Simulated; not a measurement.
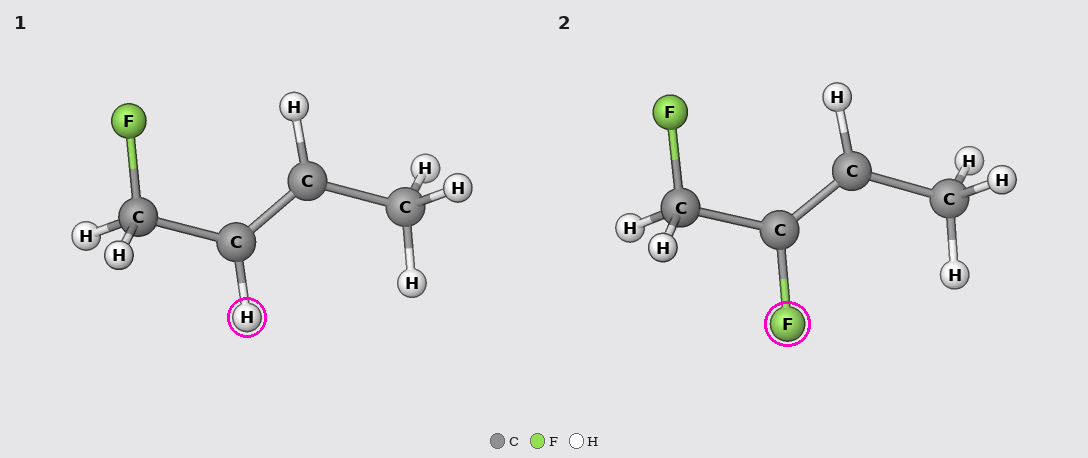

2 molecules with one skeleton, seen from the same side and at one scale; the atom that differs is circled. Each species is neutral and a spin singlet. Computed geometries: PBE0-D4/def2-TZVP optimisations, one conformation each. Properties computed with an electronic-structure code.

One atom differs, called X below: H in panel 1, F in panel 2. Their formulas are C4H7F (`C/C=C/CF`), C4H6F2 (`C/C=C(\F)CF`).

**In which is the dipole moment larger (PBE0-D4/def2-TZVP)?**

In panel 1 (X = H).

**In which is the length of X–C larger (PBE0-D4/def2-TZVP)?**

In panel 2 (X = F).

Give the values. With PBE0-D4/def2-TZVP: length of X–C (Å), smallest angle C–C–X (°), largest angle C–C–X (°), dipole moment (D), harmonic zero-point energy (kJ/mol). With PBE0-D4/def2-SVP: HOMO energy (Kohn–Sham orbital) (eV), HOMO–LUMO gap (eV).

```tsv
quantity	1 (H)	2 (F)	2 − 1
length of X–C (Å)	1.089	1.348	+0.259
smallest angle C–C–X (°)	114.6	109.8	−4.8
largest angle C–C–X (°)	120.3	122.0	+1.7
HOMO energy (Kohn–Sham orbital) (eV)	−7.13	−7.10	+0.03
HOMO–LUMO gap (eV)	7.81	7.86	+0.05
dipole moment (D)	1.64	0.35	−1.29
harmonic zero-point energy (kJ/mol)	265.8	246.2	−19.6
```

Wall times with 12 atoms in the input: PBE0-D4/def2-SVP single point (2 runs), 0.95 to 1.9 s each; PBE0-D4/def2-TZVP relaxation (2 runs), 27 to 33 s each; PBE0-D4/def2-TZVP vibrational analysis (2 runs), 2.3 to 4.8 min each. They ran on 4 threads (processor not recorded). This isn't a like-for-like benchmark. The program was a development build.
